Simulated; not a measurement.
Nudged elastic band, with input and output: C2H5NSi

System: C2H5NSi.
Method: RKS PBE0-D4/def2-mTZVP.

One setting was made poor on purpose. It belongs to a series of runs on one base structure; here: band between the two ends.

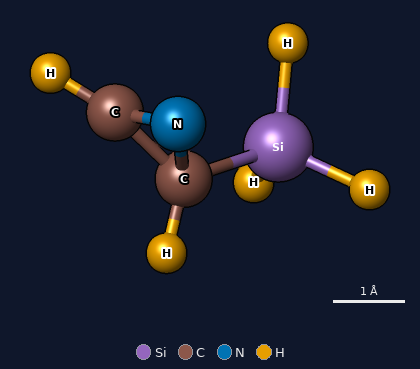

The structure as given in the input (ball-and-stick view, seen at a tilt).

### Input file
```yaml
crystal:
  periodic: [false, false, false]
  atoms:
    - { symbol: Si, position_ang: [-0.49563, 0.90673, -0.755147] }
    - { symbol: C, position_ang: [0.329338, -0.645794, -0.103399] }
    - { symbol: C, position_ang: [0.44194, -0.966615, 1.309392] }
    - { symbol: "N", position_ang: [1.518402, -0.496522, 0.900816] }
    - { symbol: H, position_ang: [-1.840585, 0.577042, -1.305276] }
    - { symbol: H, position_ang: [-0.645106, 1.880677, 0.359499] }
    - { symbol: H, position_ang: [0.314979, 1.518789, -1.842457] }
    - { symbol: H, position_ang: [0.455219, -1.470361, -0.806407] }
    - { symbol: H, position_ang: [0.009944, -1.350246, 2.225979] }
basis:
  gaussian: { orbitals: def2-mTZVP }
hamiltonian:
  xc: pbe0
  dispersion: d4
neb:
  order_check: false
  images: 5
  f_tol: 0.05
  max_iterations: 60
  spring: 50.0
  final_atoms:
    - { symbol: Si, position_ang: [-0.66367649, 1.086005, -0.76161393] }
    - { symbol: C, position_ang: [0.05163815, -0.28065605, 0.23142077] }
    - { symbol: C, position_ang: [0.14560238, -1.2568198, 1.0541399] }
    - { symbol: "N", position_ang: [1.45749899, -0.67975555, 0.78042543] }
    - { symbol: H, position_ang: [-2.14522099, 0.99333267, -0.72080662] }
    - { symbol: H, position_ang: [-0.21111754, 2.38589897, -0.20428007] }
    - { symbol: H, position_ang: [-0.18983964, 0.96982545, -2.16538427] }
    - { symbol: H, position_ang: [1.91425956, -1.25605904, 0.06444196] }
    - { symbol: H, position_ang: [-0.27064343, -2.00807165, 1.70465683] }
  initial_path:
    images:
      - { positions_ang: [[-0.49563, 0.90673, -0.755147], [0.329338, -0.645794, -0.103399], [0.44194, -0.966615, 1.309392], [1.518402, -0.496522, 0.900816], [-1.840585, 0.577042, -1.305276], [-0.645106, 1.880677, 0.359499], [0.314979, 1.518789, -1.842457], [0.455219, -1.470361, -0.806407], [0.009944, -1.350246, 2.225979]] }
      - { positions_ang: [[-0.5022175, 0.88557342, -0.73478738], [0.26643475, -0.67640352, -0.13018428], [0.39477213, -0.96173021, 1.26880505], [1.51592258, -0.58153875, 0.8146998], [-1.89246201, 0.62249203, -1.22182419], [-0.59376872, 1.89132569, 0.36994313], [0.25882178, 1.48923306, -1.86427794], [0.72519456, -1.42935342, -0.70743984], [-0.08419657, -1.2858983, 2.18806564]] }
      - { positions_ang: [[-0.508805, 0.86441684, -0.71442776], [0.20353149, -0.70701304, -0.15696956], [0.34760427, -0.95684542, 1.2282181], [1.51344316, -0.66655551, 0.7285836], [-1.94433903, 0.66794205, -1.13837238], [-0.54243144, 1.90197438, 0.38038726], [0.20266457, 1.45967713, -1.88609887], [0.99517012, -1.38834584, -0.60847267], [-0.17833713, -1.22155059, 2.15015229]] }
      - { positions_ang: [[-0.51539251, 0.84326026, -0.69406814], [0.14062824, -0.73762255, -0.18375484], [0.3004364, -0.95196062, 1.18763115], [1.51096374, -0.75157226, 0.6424674], [-1.99621604, 0.71339208, -1.05492058], [-0.49109416, 1.91262307, 0.39083139], [0.14650735, 1.43012119, -1.90791981], [1.26514567, -1.34733826, -0.50950551], [-0.2724777, -1.15720289, 2.11223893]] }
      - { positions_ang: [[-0.5648205, 0.92417517, -0.7165834], [0.11096488, -0.58530039, -0.04536297], [0.24882506, -1.05358035, 1.14313407], [1.49314216, -0.72763336, 0.68845341], [-2.04588436, 0.80670561, -0.94354926], [-0.39776862, 2.0703817, 0.1924609], [0.03439169, 1.27668928, -1.9937413], [1.48151697, -1.31691186, -0.31818969], [-0.27186628, -1.44082581, 1.97637823]] }
      - { positions_ang: [[-0.61424849, 1.00509009, -0.73909866], [0.08130151, -0.43297822, 0.0930289], [0.19721372, -1.15520007, 1.09863698], [1.47532057, -0.70369445, 0.73443942], [-2.09555267, 0.90001914, -0.83217794], [-0.30444308, 2.22814034, -0.00590959], [-0.07772397, 1.12325736, -2.07956278], [1.69788826, -1.28648545, -0.12687386], [-0.27125485, -1.72444873, 1.84051753]] }
      - { positions_ang: [[-0.66367649, 1.086005, -0.76161393], [0.05163815, -0.28065605, 0.23142077], [0.14560238, -1.2568198, 1.0541399], [1.45749899, -0.67975555, 0.78042543], [-2.14522099, 0.99333267, -0.72080662], [-0.21111754, 2.38589897, -0.20428007], [-0.18983964, 0.96982545, -2.16538427], [1.91425956, -1.25605904, 0.06444196], [-0.27064343, -2.00807165, 1.70465683]] }
```

Run as:
```bash
dft run input.yaml --threads 2 --pin off --max-ram 3072MiB --backend cpu --events-out ev --progress --plain --runs-dir out
```

### What the program printed
```
Engine: dft, x86_64-unknown-linux-gnu
Functional definition: PBE0
  parameter a = 0.25
  parameter kappa = 0.804
  parameter beta = 0.06672455060314922
  exchange = (1 - a)*pbe_x(kappa = kappa, mu = beta*pi^2/3) + a*exact_x
  correlation = pbe_c(beta = beta)
934 factors; integrals over basis functions are off by at most 5.9e-4 eV
mean field evaluation 1: about -11509.4751 eV, gradient 4.3e1 eV
mean field evaluation 2: about -11506.6856 eV, gradient 5.5e1 eV
mean field evaluation 4: about -11513.6823 eV, gradient 4.7e0 eV
mean field evaluation 8: about -11513.7889 eV, gradient 4.7e-2 eV
mean field evaluation 16: about -11513.7889 eV, gradient 3.2e-5 eV
mean field -11513.78888162 eV, -423.1239370731 hartree, gradient 3.2e-5 eV, S^2 0.000000; 0 other end points of the search recorded, 0 dependent functions left out
the calculation of the forces begins
reference -11513.78891184 eV, -423.1239381838 hartree; 19, 19 occupied and 75, 75 virtual orbitals, 934 factors
934 factors; integrals over basis functions are off by at most 9.4e-4 eV
mean field evaluation 32: about -11512.6816 eV, gradient 6.8e-5 eV
mean field -11512.68157223 eV, -423.0832442035 hartree, gradient 6.8e-5 eV, S^2 0.000000; 0 other end points of the search recorded, 0 dependent functions left out
[... from here on the field's lines of each further geometry are left out, up to the last ...]
NEB iter   1: max|band force component| = 6.499e0 eV/Å  barrier→ = 4.2135 eV  barrier← = 3.1033 eV  Δτ_max = 0.2000 Å  (191 SCF iters)
NEB iter   2: max|band force component| = 2.883e0 eV/Å  barrier→ = 3.5599 eV  barrier← = 2.4497 eV  Δτ_max = 0.2000 Å  (163 SCF iters)
NEB iter   3: max|band force component| = 1.434e0 eV/Å  barrier→ = 2.8621 eV  barrier← = 1.7519 eV  Δτ_max = 0.1908 Å  (157 SCF iters)
NEB iter   4: max|band force component| = 1.420e0 eV/Å  barrier→ = 2.8195 eV  barrier← = 1.7093 eV  Δτ_max = 0.0832 Å  (156 SCF iters)
NEB iter   5: max|band force component| = 5.402e-1 eV/Å  barrier→ = 2.6744 eV  barrier← = 1.5643 eV  Δτ_max = 0.0300 Å  (158 SCF iters)
NEB iter   6: max|band force component| = 4.766e-1 eV/Å  barrier→ = 2.6535 eV  barrier← = 1.5433 eV  CI = image 3  Δτ_max = 0.1230 Å  (153 SCF iters)
NEB iter   7: max|band force component| = 2.820e-1 eV/Å  barrier→ = 2.7138 eV  barrier← = 1.6036 eV  CI = image 3  Δτ_max = 0.0544 Å  (160 SCF iters)
NEB iter   8: max|band force component| = 1.444e-1 eV/Å  barrier→ = 2.6988 eV  barrier← = 1.5886 eV  CI = image 3  Δτ_max = 0.0118 Å  (155 SCF iters)
NEB iter   9: max|band force component| = 1.230e-1 eV/Å  barrier→ = 2.6978 eV  barrier← = 1.5876 eV  CI = image 3  Δτ_max = 0.0079 Å  (134 SCF iters)
the calculation of the forces begins
reference -11512.65310123 eV, -423.0821979136 hartree; 19, 19 occupied and 75, 75 virtual orbitals, 934 factors
934 factors; integrals over basis functions are off by at most 1.1e-3 eV
mean field evaluation 512: about -11511.0890 eV, gradient 4.5e-5 eV
mean field -11511.08895223 eV, -423.0247164983 hartree, gradient 1.6e-5 eV, S^2 0.000000; 1 other end points of the search recorded, 0 dependent functions left out
the calculation of the forces begins
reference -11511.08898186 eV, -423.0247175871 hartree; 19, 19 occupied and 75, 75 virtual orbitals, 934 factors
NEB iter  10: max|band force component| = 4.460e-2 eV/Å  barrier→ = 2.6976 eV  barrier← = 1.5874 eV  CI = image 3  Δτ_max = 0.0000 Å  (265 SCF iters)
```

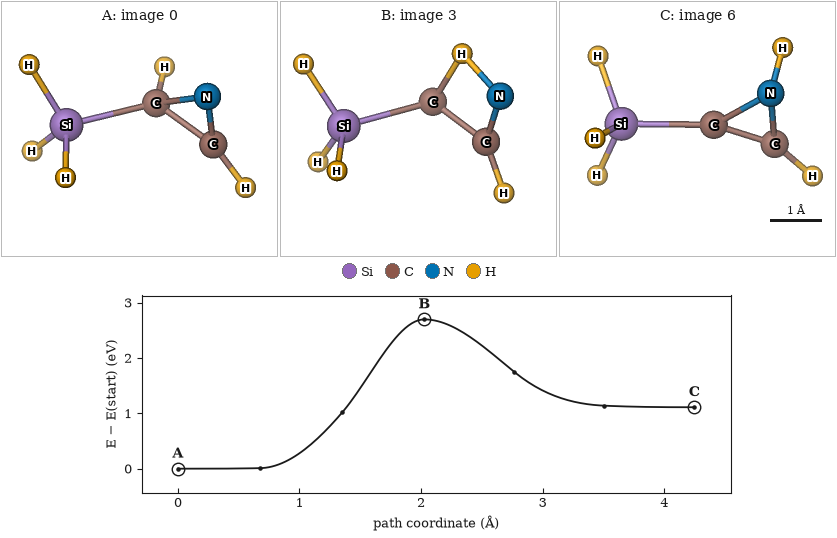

Images of the last band (counted from 0; ball-and-stick, seen at a tilt) above the energy along the path; the line is a cubic interpolation that uses the forces. The highest image is number 3, 2.698 eV above the start and 1.587 eV above the end (the climbing image); the end lies 1.110 eV above the start. The path is 4.25 Å long. The band converged in 10 iterations.

```
Total energy: -11511.23186578 eV, -423.0299684743 hartree
Atom 0 at    -0.576634     0.922067    -0.728960 Å, force    -0.005148    -0.004540    -0.003064 eV/Å
Atom 1 at     0.054506    -0.801040    -0.270856 Å, force     0.023535     0.009775     0.038715 eV/Å
Atom 2 at     0.284528    -1.090085     1.087618 Å, force     0.035267     0.016357    -0.028990 eV/Å
Atom 3 at     1.550353    -0.992061     0.888566 Å, force    -0.046071    -0.012222    -0.020541 eV/Å
Atom 4 at    -2.040871     0.733710    -0.926141 Å, force    -0.001359    -0.000907     0.002749 eV/Å
Atom 5 at    -0.351567     1.981792     0.298418 Å, force    -0.000039    -0.000134    -0.000153 eV/Å
Atom 6 at     0.046932     1.350796    -2.005498 Å, force     0.000100    -0.004495     0.001082 eV/Å
Atom 7 at     1.387624    -1.003291    -0.376485 Å, force    -0.000885    -0.001056     0.017975 eV/Å
Atom 8 at    -0.266369    -1.148188     2.016339 Å, force    -0.005400    -0.002779    -0.007772 eV/Å
Dipole moment:    -0.275435     0.097943     0.231602 e Å
this run last wrote the band of iteration 10 to [file]
```

### The last band as extended XYZ (Å, eV, eV/Å)
```
9
Properties=species:S:1:pos:R:3:forces:R:3 image=0 energy=-11513.92939
Si   -0.4956    0.9067   -0.7551    0.0150   0.0054  -0.0033
C     0.3293   -0.6458   -0.1034   -0.0059  -0.0049   0.0127
C     0.4419   -0.9666    1.3094   -0.0031  -0.0063  -0.0061
N     1.5184   -0.4965    0.9008    0.0035   0.0040  -0.0021
H    -1.8406    0.5770   -1.3053    0.0009  -0.0012   0.0023
H    -0.6451    1.8807    0.3595   -0.0049  -0.0012   0.0006
H     0.3150    1.5188   -1.8425   -0.0052   0.0034  -0.0037
H     0.4552   -1.4704   -0.8064    0.0000  -0.0015   0.0002
H     0.0099   -1.3502    2.2260   -0.0003   0.0022  -0.0005
9
Properties=species:S:1:pos:R:3:forces:R:3 image=1 energy=-11513.91972
Si   -0.4791    0.9100   -0.7575    0.0069   0.0007   0.0018
C     0.4156   -0.6057   -0.1049    0.0080   0.0125   0.0027
C     0.3565   -1.0220    1.2853    0.0114   0.0130   0.0056
N     1.4334   -0.4373    1.0716   -0.0194   0.0202   0.0006
H    -1.9122    0.5974   -1.0256    0.0101  -0.0071  -0.0102
H    -0.4100    1.9824    0.2705   -0.0041   0.0012   0.0011
H     0.1351    1.3797   -2.0283    0.0111   0.0056   0.0014
H     0.7221   -1.3574   -0.8326   -0.0384  -0.0202  -0.0076
H    -0.1729   -1.4934    2.1044    0.0144  -0.0258   0.0048
9
Properties=species:S:1:pos:R:3:forces:R:3 image=2 energy=-11512.91234
Si   -0.5334    0.8979   -0.7466    0.2215  -0.0459  -0.0246
C     0.3227   -0.6945   -0.1873    1.1774   0.4736   0.3334
C     0.3289   -1.0975    1.2002    0.1227  -0.1138   0.4322
N     1.5006   -0.7198    1.0871   -0.2250   1.1003   0.8135
H    -2.0051    0.6816   -0.9241    0.1840  -0.1061   0.0464
H    -0.3616    1.9711    0.2737    0.0155  -0.0521   0.0058
H     0.0370    1.3356   -2.0425    0.0050   0.0515  -0.0820
H     1.1232   -1.1722   -0.7228   -1.1991  -0.7564  -1.5820
H    -0.3239   -1.2484    2.0454   -0.3019  -0.5512   0.0573
9
Properties=species:S:1:pos:R:3:forces:R:3 image=3 energy=-11511.23184
Si   -0.5766    0.9221   -0.7290   -0.0051  -0.0045  -0.0031
C     0.0545   -0.8010   -0.2709    0.0235   0.0098   0.0387
C     0.2845   -1.0901    1.0876    0.0353   0.0164  -0.0290
N     1.5504   -0.9921    0.8886   -0.0461  -0.0122  -0.0205
H    -2.0409    0.7337   -0.9261   -0.0014  -0.0009   0.0027
H    -0.3516    1.9818    0.2984    0.0000  -0.0001  -0.0002
H     0.0469    1.3508   -2.0055    0.0001  -0.0045   0.0011
H     1.3876   -1.0033   -0.3765   -0.0009  -0.0011   0.0180
H    -0.2664   -1.1482    2.0163   -0.0054  -0.0028  -0.0078
9
Properties=species:S:1:pos:R:3:forces:R:3 image=4 energy=-11512.18234
Si   -0.6394    0.9820   -0.7567   -0.2075   0.1910  -0.0875
C    -0.0102   -0.5720   -0.0671   -0.2050   0.7397   0.6326
C     0.1859   -1.1529    1.0641   -0.2726  -0.1965  -0.0982
N     1.4806   -0.8024    0.6047   -0.2098   0.6241  -0.8632
H    -2.0931    0.7951   -0.9534   -0.1714   0.1626  -0.1029
H    -0.3503    2.0201    0.2687   -0.0402   0.1166  -0.0866
H     0.0335    1.3429   -2.0268   -0.0493  -0.0170  -0.0623
H     1.7187   -1.3642   -0.1949    1.0676  -1.1342   0.5828
H    -0.2373   -1.2950    2.0443    0.0881  -0.4863   0.0853
9
Properties=species:S:1:pos:R:3:forces:R:3 image=5 energy=-11512.79103
Si   -0.6656    1.0804   -0.7623   -0.0003   0.0314  -0.0066
C     0.0559   -0.3298    0.1625    0.0053   0.0292   0.0448
C     0.1824   -1.1773    1.1139    0.0179  -0.0025   0.0009
N     1.4858   -0.7803    0.5915    0.0037  -0.0039  -0.0017
H    -2.1255    0.8623   -0.9246   -0.0061   0.0130   0.0069
H    -0.4163    2.3171    0.0228   -0.0130   0.0505  -0.0423
H    -0.0166    1.2023   -2.0913   -0.0135  -0.0259  -0.0084
H     1.7886   -1.4899   -0.0839    0.0069  -0.0154   0.0240
H    -0.2003   -1.7310    1.9543   -0.0010  -0.0764  -0.0177
9
Properties=species:S:1:pos:R:3:forces:R:3 image=6 energy=-11512.81922
Si   -0.6637    1.0860   -0.7616    0.0006  -0.0044   0.0008
C     0.0516   -0.2807    0.2314   -0.0052   0.0127  -0.0134
C     0.1456   -1.2568    1.0541    0.0072  -0.0149   0.0160
N     1.4575   -0.6798    0.7804    0.0017   0.0034   0.0082
H    -2.1452    0.9933   -0.7208   -0.0013  -0.0030  -0.0008
H    -0.2111    2.3859   -0.2043    0.0015   0.0061   0.0007
H    -0.1898    0.9698   -2.1654   -0.0012   0.0011   0.0001
H     1.9143   -1.2561    0.0644   -0.0001  -0.0055  -0.0058
H    -0.2706   -2.0081    1.7047   -0.0032   0.0045  -0.0059
```

### Results in brief

- outcome: converged
- highest image above the start: 2.698 eV
- highest image above the end: 1.587 eV
- hardware: 2 threads of Intel Xeon @ 2.60GHz (Ice Lake), 24 GiB of memory available, shared host
- wall time: 88 s (CPU time 2.8 min)
- peak memory: 0.19 GiB

### Notes

A deliberately poor setting: spring. Whether the highest image is a saddle point, and of what order, was not checked.
